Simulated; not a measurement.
## SnO (model cell, started as CsCl type): following an unstable mode

Which phase does SnO (model cell, started as CsCl type) fall into along its unstable mode, and how much energy does it gain?

Main program and level: unnamed code; DFT PBEsol, scalar-relativistic, plane waves, PAW.

The structure was built from a prototype and need not be the compound's stable phase.

## 1. The starting structure

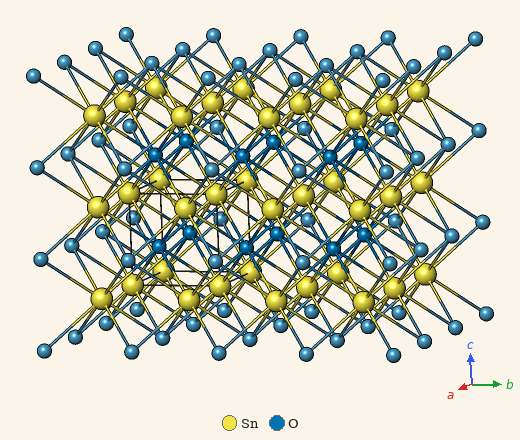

The starting structure, seen slightly off an axis (tin yellow, oxygen blue). 2×3×2 cells are drawn. Some periodic images of atoms are drawn too.

## 2. Phonons on a q mesh

The cell comes from relaxations at this level that are not shown. Stability and thermal properties need the whole zone. Linear response on a 4×4×4 q mesh gives force constants as far as a supercell of that size would.

input.yaml reads:

```yaml
crystal:
  lattice:
    - [3.0805550157, 0.0, 0.0]
    - [0.0, 3.0805550157, 0.0]
    - [0.0, 0.0, 3.0805550157]
  atoms:
    - { symbol: Sn, position: [0.0, 0.0, 0.0] }
    - { symbol: O, position: [0.5, 0.5, 0.5] }
kpoints:
  mp_grid: { grid: [12, 12, 12] }
hamiltonian:
  xc: pbesol
scf:
  occupations: { method: methfessel_paxton, width: 0.15 }
output:
  eigenvalues: true
phonons:
  method: dfpt
  qmesh: [4, 4, 4]
  temperatures: { t_max: 1000, t_step: 50 }
  qpath:
    path:
      - [[0.0, 0.0, 0.0], [0.0, 0.5, 0.0], [0.5, 0.5, 0.0], [0.0, 0.0, 0.0], [0.5, 0.5, 0.5], [0.0, 0.5, 0.0]]
      - [[0.5, 0.5, 0.5], [0.5, 0.5, 0.0]]
    npoints: 10
```

Launch:

```
$ dft run input.yaml --threads 4 --pin off --max-ram 7168MiB --backend cpu --events-out ev --progress --plain --runs-dir out
```

Numbers of over 12 decimals in the logs are rounded to 6 here.

What it wrote:

```text
Engine: dft, aarch64-unknown-linux-gnu
Pseudopotentials: kind: paw
Pseudopotential: Sn, paw, valence charge 14, recommended cutoff 420 eV (normal), Sn.paw
Pseudopotential: O, paw, valence charge 6, recommended cutoff 420 eV (normal), O.paw
Functional definition: PBEsol
  exchange = pbesol_x
  correlation = pbesol_c
Crystal: 2 atoms, lattice volume = 29.234 Å³
Basis set: ecut = 420 eV, 587 PW (Γ), exchange–correlation on 48×48×48 points (8 copies of the dense FFT grid, shifted against one another)
Bands: 14, of which v1, the nominal top of the filled ones, is band 10 counted from 1 (9 counted from 0)
Symmetry: 48 space group operations
k-points: 84 of 1728
Non-local potential: Sn, projectors of the file, l = 0: 2, l = 1: 2, l = 2: 2, l = 3: 2
Non-local potential: O, projectors of the file, l = 0: 2, l = 1: 2, l = 2: 1
PAW form: soft (Blöchl's): semilocal exchange-correlation on the pseudo side does not see the compensation charge
PAW frozen core: Sn, regenerated for the run's functional, and the local potential with it (the file was generated under x = pbe(κ = 0.804, μ = 0.219515), c = pbe(β = 0.066725))
PAW frozen core: O, regenerated for the run's functional, and the local potential with it (the file was generated under x = pbe(κ = 0.804, μ = 0.219515), c = pbe(β = 0.066725))
PAW one-centre angular grid: Sn, 590 points (default); XC on 64 Gauss nodes
PAW one-centre angular grid: O, 110 points (default); XC on 64 Gauss nodes
Initial density: superposition of atomic densities (neutral atoms: chi_scale 0, normalization atom), corrected by the library's trained network
Initial wavefunctions: pseudopotential atomic-orbital guess
Functional: x = pbesol(κ = 0.804, μ = 0.123457), c = pbesol(β = 0.046)
SCF iter   1: F=—  HF=-6509.226150 eV  |F-HF|=—  |Δ(HF+E_count)|=         —  Δρ=1.13e-2  dr2=3.01e-2  ethr=1.77e-3  ⟨swp⟩=5.1  Hψ=5942  notcnv=0
preconditioner: auto → none  [insulator: Δε(μ)=0.265 eV  Ē_g=20.016 eV  σ=0.150 eV  W_gap=0.65  n_scr=6 (ndim 8)  ℏωp=30.7 eV  f_vac=0.000  D(μ)=0.16/eV (n_scr^D=0)  ε∞_Penn≈3.4]
SCF iter   2: F=—  HF=-6509.218242 eV  |F-HF|=—  |Δ(HF+E_count)|=   7.91e-3  S|Δr|=    0.00e0  Δρ=3.69e-3  dr2=4.11e-3  ethr=1.50e-4  ⟨swp⟩=1.6  Hψ=2008  notcnv=0
SCF iter   3: F=—  HF=-6509.217512 eV  |F-HF|=—  |Δ(HF+E_count)|=   7.30e-4  S|Δr|=    0.00e0  Δρ=5.21e-4  dr2=8.05e-5  ethr=2.06e-5  ⟨swp⟩=2.0  Hψ=1329  notcnv=0
SCF iter   4: F=—  HF=-6509.217506 eV  |F-HF|=—  |Δ(HF+E_count)|=   5.81e-6  S|Δr|=    0.00e0  Δρ=1.10e-4  dr2=2.49e-6  ethr=4.02e-7  ⟨swp⟩=1.7  Hψ=1301  notcnv=0
SCF iter   5: F=—  HF=-6509.217506 eV  |F-HF|=—  |Δ(HF+E_count)|=   2.40e-7  S|Δr|=    0.00e0  Δρ=1.05e-5  dr2=1.04e-8  ethr=1.24e-8  ⟨swp⟩=2.3  Hψ=1503  notcnv=0
SCF iter   6: F=—  HF=-6509.217506 eV  |F-HF|=—  |Δ(HF+E_count)|=   2.06e-8  S|Δr|=    0.00e0  Δρ=5.07e-7  dr2=4.83e-11  ethr=5.19e-11  ⟨swp⟩=2.0  Hψ=2006  notcnv=0
SCF iter   7: F=-6509.217506 eV  HF=-6509.217506 eV  |F-HF|=0.00e0  |Δ(HF+E_count)|=  2.64e-11  S|Δr|=    0.00e0  Δρ=1.19e-7  dr2=2.80e-12  ethr=1.00e-12  ⟨swp⟩=5.2  Hψ=4876  notcnv=0
SCF 1 converged in 7 iterations: F = -6509.217506 eV  dr2 = 2.80e-12
  greatest PAW one-centre occupation: 0.993 electrons in one spin orbital (limit 2), on the Sn atom at site 0 (counted from 0), in its partial waves of l = 2
Initial density: read from a saved state, or passed on in memory by an earlier SCF of this step, an earlier step, the calling program or the single point that the run made first
iter 1 solved again at ethr=7.25e-8 eV; its pass at ethr=3.10e-3 eV (dr2=1.45e-5 eV) is discarded
SCF iter   1: F=—  HF=-6509.217508 eV  |F-HF|=—  |Δ(HF+E_count)|=         —  Δρ=8.01e-7  dr2=1.56e-10  ethr=7.25e-8  ⟨swp⟩=3.0  Hψ=8851  notcnv=0
eigensolver tolerance schedule: the retry pair's looser diagonalisation over-reported the residual by 92925.45 of it (diagonalisation noise at an unbounded share of the residual, at the tolerance the schedule requests for it); recorded, not acted on — ethr = c·dr2/N_el stays at c = 1.0e-1
preconditioner: auto → none  [metal: Δε(μ)=0.082 eV  Ē_g=20.083 eV  σ=0.150 eV  W_gap=0.42  n_scr=6 (ndim 8)  ℏωp=30.7 eV  f_vac=0.000  D(μ)=0.16/eV (n_scr^D=0)]
SCF iter   2: F=—  HF=-6509.217506 eV  |F-HF|=—  |Δ(HF+E_count)|=   2.26e-6  S|Δr|=    0.00e0  Δρ=4.76e-7  dr2=5.27e-11  ethr=1.00e-12  ⟨swp⟩=3.0  Hψ=2452  notcnv=0
SCF iter   3: F=—  HF=-6509.217506 eV  |F-HF|=—  |Δ(HF+E_count)|=  7.28e-12  S|Δr|=    0.00e0  Δρ=2.62e-7  dr2=1.63e-11  ethr=1.00e-12  ⟨swp⟩=1.0  Hψ=1176  notcnv=0
SCF iter   4: F=-6509.217506 eV  HF=-6509.217506 eV  |F-HF|=7.28e-12  |Δ(HF+E_count)|=  5.46e-12  S|Δr|=    0.00e0  Δρ=1.76e-7  dr2=7.47e-12  ethr=1.00e-12  ⟨swp⟩=2.9  Hψ=3372  notcnv=0
SCF 2 converged in 4 iterations: F = -6509.217506 eV  dr2 = 7.47e-12
phonons: the bands overlap, so this run is a metal and interpolates without the dipole-dipole term. If the crystal is really an insulator or semiconductor, its LO-TO splitting is missing
NSCF: frozen V_eff on 84 k-points
NSCF: frozen V_eff on 196 k-points
DFPT response loops at q = (0, 0, 0) (fractional): preconditioner auto → Kerker (q_TF=auto, 2.561 Å⁻¹) (partly filled bands, converged f_vac=0.000); β = 1.00, the filter's whole step (`scf.mixing.beta` (0.50) is not read by the response loops under this deck's `scf.mixing.preconditioner`; to damp them name `kerker` or `kerker_dos`, under which they read `scf.mixing.beta`, and type it under 1.00, their step now; both keys bind the ground state too); Broyden in place of MSR1
NSCF: frozen V_eff on 1176 k-points
DFPT response loops at q = (0, 0, 0.25) (fractional): mixed as the last ones told, above
NSCF: frozen V_eff on 686 k-points
DFPT response loops at q = (0, 0, -0.5) (fractional): mixed as the last ones told, above
NSCF: frozen V_eff on 2016 k-points
DFPT response loops at q = (0, 0.25, 0.25) (fractional): mixed as the last ones told, above
NSCF: frozen V_eff on 1176 k-points
DFPT response loops at q = (0, 0.25, -0.5) (fractional): mixed as the last ones told, above
NSCF: frozen V_eff on 686 k-points
DFPT response loops at q = (0, -0.5, -0.5) (fractional): mixed as the last ones told, above
NSCF: frozen V_eff on 1872 k-points
DFPT response loops at q = (0.25, 0.25, 0.25) (fractional): mixed as the last ones told, above
NSCF: frozen V_eff on 2016 k-points
DFPT response loops at q = (0.25, 0.25, -0.5) (fractional): mixed as the last ones told, above
NSCF: frozen V_eff on 1176 k-points
DFPT response loops at q = (0.25, -0.5, -0.5) (fractional): mixed as the last ones told, above
NSCF: frozen V_eff on 392 k-points
DFPT response loops at q = (-0.5, -0.5, -0.5) (fractional): mixed as the last ones told, above
SCF converged after 7 iterations
Stability not checked: this state was not tested for a lower state beside it, because cold or Methfessel-Paxton smearing, or corrected tetrahedra, fill the levels in a way that the test cannot read (fill_not_monotonic; see scf.lower_state_search)
Free energy (F): -6509.217506 eV
Harris-Foulkes:  -6509.217506 eV  (|F-HF|=0.00e0)
Internal energy: -6509.217356 eV  (E = F + TS)
E sigma→0 (E₀):  -6509.217468 eV
Entropy (-TS):   -0.000149 eV (-0.075 meV/atom)
Fermi energy:    12.041925 eV
--- Per-component energies (eV) ---
  E_band       = -40.470142
  E_kinetic    = 358.626053
  E_local      = -890.229815  (includes V_loc(G=0)·N_el)
  E_nonlocal   = 17.175187
  E_hartree    = 524.160831
  E_xc         = -453.568530
  E_vxc        = -191.863827  (∫ρ·V_xc dr)
  E_paw        = -4212.367725  (= ΣΔE_a)
  E_vpaw       = -382.501788  (= ΣTr[D̂ρ^β])
  E_aug_tail   = 0.002315  (compensation charges beyond the density's cutoff)
  E_ewald      = -1853.335800
  E_core_change = 0.320128  (= ΣΔE_core)
  E_smearing   = -0.000149  (= −TS)
  E_closure    = -0.000000  (closes the sum)
  Σ components = -6509.217506   (vs F -6509.217506, Δ=0.00e0)
--- Band table (eV; the first three rows and the last of 84) ---
  k-point 0: bands = [... 6 lower, 4.4632, 9.2804, 9.2804, 9.2804, 19.9630, 19.9630, 20.2366, 20.2366]
  k-point 1: bands = [... 6 lower, 4.3587, 9.3107, 9.3291, 9.3291, 18.5207, 20.0460, 20.1909, 20.1909]
  k-point 2: bands = [... 6 lower, 4.0677, 9.4197, 9.4644, 9.4644, 16.9667, 20.0508, 20.0508, 20.2959]
  k-point 83: bands = [... 6 lower, 8.4427, 8.4427, 8.4427, 10.8772, 11.8214, 11.8214, 11.8214, 24.4953]
--- Phonons (Γ-DFPT): 2 representative perturbations + reference (Σ response iterations 7) ---
  ASR residual: 1.046e-4 → 0.000e0 eV/Å²; symmetrization residual: 3.010e-6 eV/Å²
  ASR residual per site (eV/Å²): 1.05e-4 7.05e-5
  Γ frequencies (cm⁻¹): -268.74 -268.74 -268.74 0.00 0.00 0.00
--- Phonons (arbitrary-q DFPT): 10 irreducible q on the 4×4×4 mesh ---
  q = [0.0000, 0.0000, 0.0000] (star 1, of the zone-centre solve; hermiticity 1.61e-6, symmetrization 5.22e-12): -268.74 -268.74 -268.74 -0.00 0.00 0.00
  q = [0.0000, 0.0000, 0.2500] (star 6, 4 solved perturbations in 1848 linear systems a pass and spin channel, the states on 588 of 1728 k-point pairs; hermiticity 3.61e-7, symmetrization 7.39e-13): -187.53 -187.53 -25.58 -25.58 130.41 268.00
  q = [0.0000, 0.0000, -0.5000] (star 3, 4 solved perturbations in 1078 linear systems a pass and spin channel, the states on 343 of 1728 k-point pairs; hermiticity 1.11e-14, symmetrization 2.55e-12): -96.45 -96.45 44.28 44.28 187.81 322.92
  q = [0.0000, 0.2500, 0.2500] (star 12, 4 solved perturbations in 3108 linear systems a pass and spin channel, the states on 1008 of 1728 k-point pairs; hermiticity 7.98e-7, symmetrization 3.70e-14): -264.84 -166.41 -57.28 105.38 118.78 255.00
  q = [0.0000, 0.2500, -0.5000] (star 12, 6 solved perturbations on 588 of 1728 k-point pairs; hermiticity 1.24e-7, symmetrization 2.19e-14): -153.44 -108.62 -104.74 -83.03 168.23 173.97
  q = [0.0000, -0.5000, -0.5000] (star 3, 4 solved perturbations in 1078 linear systems a pass and spin channel, the states on 343 of 1728 k-point pairs; hermiticity 2.45e-7, symmetrization 1.33e-13): -282.82 -282.82 -166.66 -121.00 146.77 146.77
  q = [0.2500, 0.2500, 0.2500] (star 8, 2 solved perturbations on 936 of 1728 k-point pairs; hermiticity 3.25e-7, symmetrization 4.72e-12): -122.85 -122.85 -95.53 111.46 111.46 158.01
  q = [0.2500, 0.2500, -0.5000] (star 12, 4 solved perturbations in 3108 linear systems a pass and spin channel, the states on 1008 of 1728 k-point pairs; hermiticity 4.90e-7, symmetrization 1.50e-12): -221.69 -145.98 44.16 143.47 157.14 203.72
  q = [0.2500, -0.5000, -0.5000] (star 6, 4 solved perturbations in 1848 linear systems a pass and spin channel, the states on 588 of 1728 k-point pairs; hermiticity 2.65e-7, symmetrization 5.24e-13): 28.82 55.53 55.53 162.26 164.28 164.28
  q = [-0.5000, -0.5000, -0.5000] (star 1, 2 solved perturbations on 196 of 1728 k-point pairs; hermiticity 7.05e-14, symmetrization 1.41e-11): 121.49 121.49 121.49 255.08 255.08 255.08
  sum rule: each row above includes the acoustic sum rule's correction from the zone centre's row sums; it moved no ω² by more than (1.09 cm⁻¹)²
  mesh force constants: q→R imaginary residual 3.40e-18; ASR residual 1.046e-4 → 0.000e0 eV/Å²; symmetrization residual 3.109e-15 eV/Å²
  interpolated dispersion: 62 rows × 6 modes
  density of states and harmonic sums: on the 20×20×20 q-mesh, interpolated from the force constants of a 4×4×4 supercell (no non-analytic term)
  largest difference from the sums on the solved wave vectors: F 1.81e-3 eV, S 3.20e-6 and C_V 1.78e-6 eV/K
  zero-point energy: 0.028993 eV/cell   skipped modes (ω ≤ 0): 791, of them read as no rigid motion or as one in doubt: 788 (2.793e0 modes/cell left out, lowest -282.82 cm⁻¹)   left out of the sums: 4.66e-1 of the cell's modes: C_V's classical limit lies that fraction below 3 k_B per atom; for a crystal, a wire or a layer, F and S can be off by more, and a phonons.interpolated_qmesh denser along its periods is the remedy for the sampling
```

It took 2.5 min on 4 threads of Arm Neoverse V2, shared host; peak memory 1.3 GiB.

Numbers from this step:

```
volume per atom                                         : 14.62 Å³
gap on the k-mesh                                       : 0 eV
sum-rule residual before enforcement                    : 1.05e-4 eV/Å²
lowest frequency on the path                            : -282.8 cm⁻¹
point group                                             : m-3m
highest frequency on the path or at a solved wavevector : 329.7 cm⁻¹
highest optical mode at the zone centre (no LO-TO term) : -268.7 cm⁻¹
lowest optical zone-centre mode                         : -268.7 cm⁻¹
lowest mode on the q mesh (acoustic modes at Γ apart)   : -282.8 cm⁻¹
```

Frequencies (cm⁻¹) solved at each irreducible wavevector; negative means imaginary. Frequencies by wavevector, by row:

```
q in reciprocal lattice units  star  mode 1  mode 2  mode 3  mode 4  mode 5  mode 6
                        0 0 0     1  -268.7  -268.7  -268.7       0       0       0
                     0 0 0.25     6  -187.5  -187.5   -25.6   -25.6   130.4     268
                     0 0 -0.5     3   -96.5   -96.5    44.3    44.3   187.8   322.9
                  0 0.25 0.25    12  -264.8  -166.4   -57.3   105.4   118.8     255
                  0 0.25 -0.5    12  -153.4  -108.6  -104.7     -83   168.2     174
                  0 -0.5 -0.5     3  -282.8  -282.8  -166.7    -121   146.8   146.8
               0.25 0.25 0.25     8  -122.8  -122.8   -95.5   111.5   111.5     158
               0.25 0.25 -0.5    12  -221.7    -146    44.2   143.5   157.1   203.7
               0.25 -0.5 -0.5     6    28.8    55.5    55.5   162.3   164.3   164.3
               -0.5 -0.5 -0.5     1   121.5   121.5   121.5   255.1   255.1   255.1
```

Interpolated from a 4×4×4 q mesh. The phonon branches at the labelled points (cm⁻¹):

```
    point  branch 1  branch 2  branch 3  branch 4  branch 5  branch 6
        Γ      -269      -269      -269         0         0         0
        X       -96       -96        44        44       188       323
        M      -283      -283      -167      -121       147       147
        Γ      -269      -269      -269         0         0         0
        R       122       122       122       255       255       255
        X       -96       -96        44        44       188       323
jump to R       122       122       122       255       255       255
        M      -283      -283      -167      -121       147       147
```

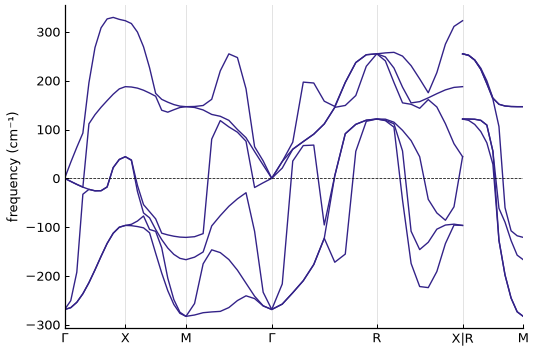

Phonon branches along the path.

Symmetry leaves 10 wavevectors to solve. The lowest mode among them, the acoustic zeros apart, lies at q = (0, -0.5, -0.5) and is imaginary, 282.8i cm⁻¹, so the energy falls along it.

## 3. The mode frozen in, largest atomic shift 0 Å

The mode followed lies at Γ with frequency 268.7i cm⁻¹ and is 3-fold degenerate, one of the unstable modes though not the softest. At small amplitude the distorted cell has space group no. 160 by a symmetry search on the positions. The undistorted cell that holds it gives the zero of energy on the same k mesh.

input.yaml, the sections that differ from step 2:

```yaml
output:
  forces: true
  stress: true
  eigenvalues: true
# crystal, kpoints, hamiltonian, scf: as in step 2
# phonons: removed
```

What it wrote:

```text
[...]
Crystal: 2 atoms, lattice volume = 29.234 Å³
Basis set: ecut = 420 eV, 587 PW (Γ), exchange–correlation on 48×48×48 points (8 copies of the dense FFT grid, shifted against one another)
Bands: 14, of which v1, the nominal top of the filled ones, is band 10 counted from 1 (9 counted from 0)
Symmetry: 48 space group operations
[...]
k-points: 84 of 1728
[...]
--- Band table (eV; the first three rows and the last of 84) ---
  k-point 0: bands = [... 6 lower, 4.4632, 9.2804, 9.2804, 9.2804, 19.9629, 19.9629, 20.2366, 20.2366]
  k-point 1: bands = [... 6 lower, 4.3588, 9.3107, 9.3291, 9.3291, 18.5207, 20.0460, 20.1909, 20.1909]
  k-point 2: bands = [... 6 lower, 4.0677, 9.4197, 9.4644, 9.4644, 16.9667, 20.0509, 20.0509, 20.2959]
  k-point 83: bands = [... 6 lower, 8.4427, 8.4427, 8.4427, 10.8772, 11.8214, 11.8214, 11.8214, 24.4952]
[key lines of the parts left out:]
SCF converged after 5 iterations
Free energy (F): -6509.217506 eV
Fermi energy:    12.041921 eV
P = ⅓ Tr σ = -0.0012 GPa (-0.012 kbar)
```

The job ended after 0.55 s (4 threads; peak memory 0.31 GiB).

Numbers from this step:

* pressure: -0.001189 GPa
* energy from the undistorted cell: 0 meV/atom

The run ends at a pressure of 0.00 GPa.

## 4. The mode frozen in, largest atomic shift 0.6 Å

The atoms are moved along the unstable eigenvector, the largest shift by 0.6 Å, with the cell fixed.

input.yaml, the sections that differ from step 3:

```yaml
crystal:
  lattice:
    - [3.0805550157, 0.0, 0.0]
    - [0.0, 3.0805550157, 0.0]
    - [0.0, 0.0, 3.0805550157]
  atoms:
    - { symbol: Sn, position: [0.0151553925, -0.0151553925, -0.0151553925] }
    - { symbol: O, position: [0.3875494319, 0.6124505681, 0.6124505681] }
# kpoints, hamiltonian, scf, output: as in step 3
```

What it wrote:

```text
[...]
Crystal: 2 atoms, lattice volume = 29.234 Å³
Basis set: ecut = 420 eV, 587 PW (Γ), exchange–correlation on 48×48×48 points (8 copies of the dense FFT grid, shifted against one another)
Bands: 14, of which v1, the nominal top of the filled ones, is band 10 counted from 1 (9 counted from 0)
Symmetry: 6 space group operations
[...]
k-points: 189 of 1728 (time reversal used)
[...]
--- Band table (eV; the first three rows and the last of 189) ---
  k-point 0: bands = [... 6 lower, 4.9978, 8.4005, 8.9677, 8.9677, 17.5531, 17.5531, 22.6029, 22.8120]
  k-point 1: bands = [... 6 lower, 4.8584, 8.4396, 8.9909, 9.0119, 17.3458, 17.6493, 21.8745, 22.7949]
  k-point 2: bands = [... 6 lower, 4.4743, 8.5386, 9.0534, 9.1789, 16.6376, 17.9293, 21.4902, 22.7402]
  k-point 188: bands = [... 6 lower, 6.4703, 7.4421, 7.4421, 11.2159, 12.7366, 12.7366, 14.6590, 23.1909]
[key lines of the parts left out:]
SCF converged after 6 iterations
Free energy (F): -6509.577869 eV
Fermi energy:    12.067111 eV
P = ⅓ Tr σ = 12.4677 GPa (124.677 kbar)
```

Wall time 1.6 s (4 threads); peak memory 0.38 GiB.

This step gave:

```
pressure                         : 12.47 GPa
gap on the k-mesh                : 0.7813 eV
energy from the undistorted cell : -180.2 meV/atom
```

The energy, extrapolated to zero smearing, is -180.20 meV/atom against the undistorted cell.

The run ends at a pressure of 12.47 GPa, with forces up to 0.77 eV/Å.

## 5. Energy along the mode, all amplitudes (two of the runs are shown above)

An imaginary frequency means negative curvature, so the energy should fall and then rise again as anharmonic terms take over.

This step gave:

| Property | Result |
| --- | --- |
| depth at the lowest point sampled | 180.2 meV/atom |
| largest atomic shift at that point | 0.6 Å |

Table of energy from the parent by largest atomic shift:

```csv
largest atomic shift (Å),energy from the parent (meV/atom)
0.000,0
0.040,-1.93
0.080,-7.65
0.140,-23.0
0.220,-54.4
0.320,-105
0.450,-171
0.600,-180
```

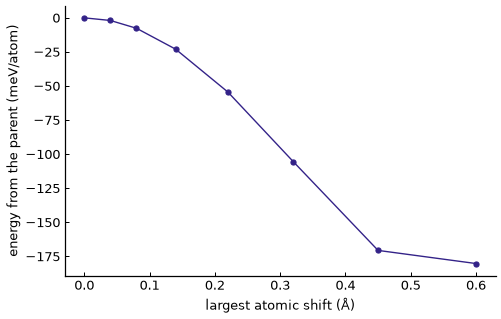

Energy from the parent against largest atomic shift.

Displacement at unit largest shift by atom:

```csv
atom,x (Å),y (Å),z (Å),size
Sn1,0.078,-0.078,-0.078,0.135
O2,-0.577,0.577,0.577,0.999
```

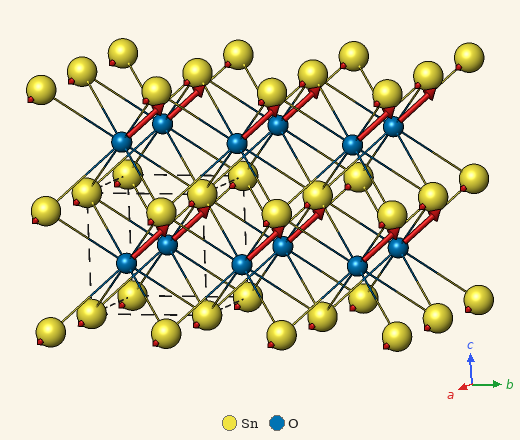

Displacement at unit largest shift as arrows, the longest 0.999 Å. 2×3×2 cells are drawn. Some periodic images of atoms are drawn too.

The lowest of the steps tried is the last one, at 0.6 Å, 180 meV/atom below the parent; the bottom of the well need not coincide with a step.

[end of part 1 of 3]

[Logs are printed without paths, hosts, clocks, repeated set-up lines and the standing remarks that a program may print on its own settings, such as how far it seeks lower states.]

[Hosts, paths, dates, database ids (printed as entryN), source tags and the programs' standing remarks are cut or masked in the printed files.]
